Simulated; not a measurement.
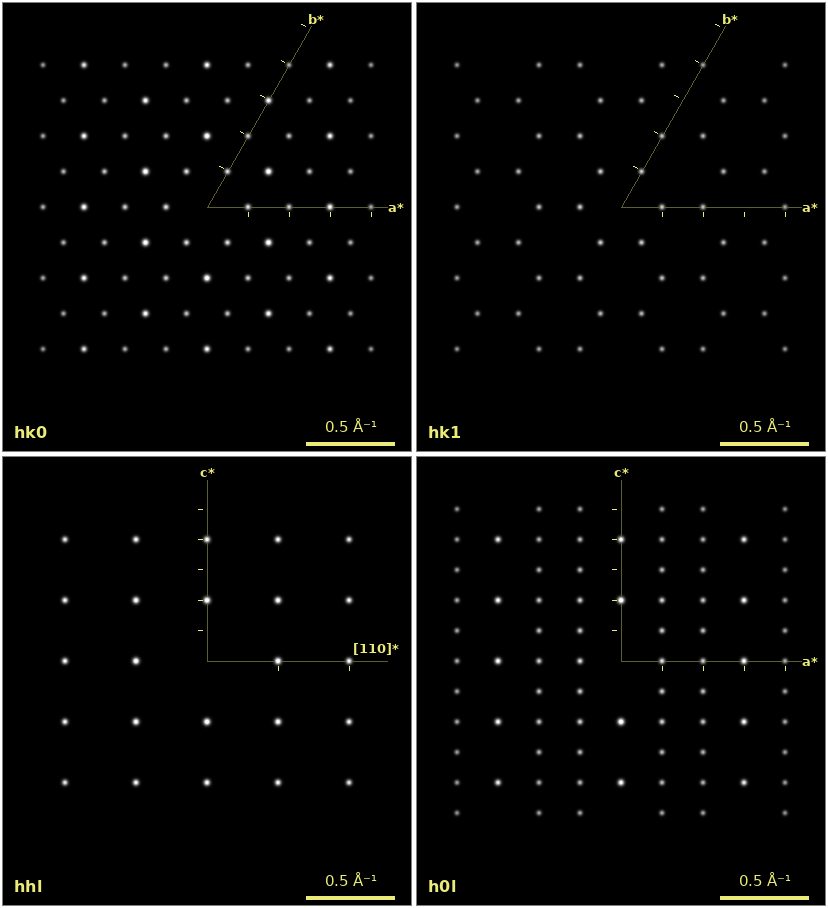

Simulated precession-type sections (X-rays; kinematic intensities, B = 0.5 Å²). The ticks mark integer indices of the conventional cell.

The compound is CmSe. Structure: the geometry relaxed at fixed volume with DFT PBEsol, scalar-relativistic, plane waves, PAW; the starting structure was generated, so it need not be a known form of this composition.

What cell do the layers give?

a* = 0.236, b* = 0.236, c* = 0.175 Å⁻¹, γ* = 60°; the cell is hexagonal with a = 4.90 Å, c = 5.73 Å (hexagonal axes).

List the systematic absences.

Reflections are present only under these conditions. hkl: no condition; hk0: no condition; h0l: no condition; hhl: l = 2n; 00l: l = 2n. The lattice is primitive (P). Further gaps, such as 0 3 1, 3 0 1, 3 0 3, come from atoms on special positions, not from the group's general conditions.

Which space groups fit?

The intensities have Laue symmetry 6/mmm (the hk0 layer shows 6mm, hk1 shows 6mm). With these conditions the candidates are P6_3mc (No. 186), P-62c (No. 190), P6_3/mmc (No. 194). Diffraction geometry alone does not choose among them; the structure has P6_3/mmc.

Cost: the PBEsol fixed-volume relaxation behind this (4 atoms in its input) took 1.7 min on 4 threads (processor not recorded). The program was a development build.
